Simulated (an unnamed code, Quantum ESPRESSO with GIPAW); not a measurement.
# ¹⁷O NMR of Ca₄AlP₄O₁₀F₁₁ glass, atom by atom

Fluorophosphate glass of composition Ca₄AlP₄O₁₀F₁₁, as a cell of 30 atoms that classical molecular dynamics quenched from the melt and PBE relaxed. Each point is one O atom, with its shielding from a GIPAW calculation (PBE, Quantum ESPRESSO) and its coupling from the field gradient by the unnamed code.

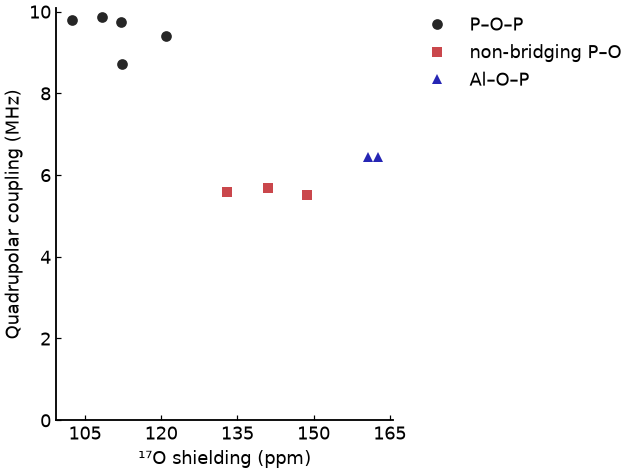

Oxygens in P–O–P bridges average 111.2 ppm and oxygens in Al–O–P bridges 161.7 ppm. The two don't overlap on this axis. Computed so, ¹⁷O couplings come out about 10 to 20 % above those measured in silica. Real glasses cool far more slowly; the model shows how kinds of atom differ, and its counts of them shouldn't be taken over.

Measured cost of this study's runs, whether or not they are used above (PBE, Ca4AlP4O10F11, 30 atoms, k-mesh 2×2×2), on shared hosts:

| program | run | cutoff | hardware | wall time |
| --- | --- | --- | --- | --- |
| unnamed code | cell relaxation | 420 eV | 8 threads of AMD EPYC 9B45 (Zen 5) | 55 s |
| unnamed code | SCF and fields at the nuclei | 420 eV | 8 threads of AMD EPYC 9B45 (Zen 5) | 3 s |

Each time is that of one step. Some steps read the files of earlier runs, which need not all be listed here.

[This study's Quantum ESPRESSO runs used a patched development version (8.0dev).]
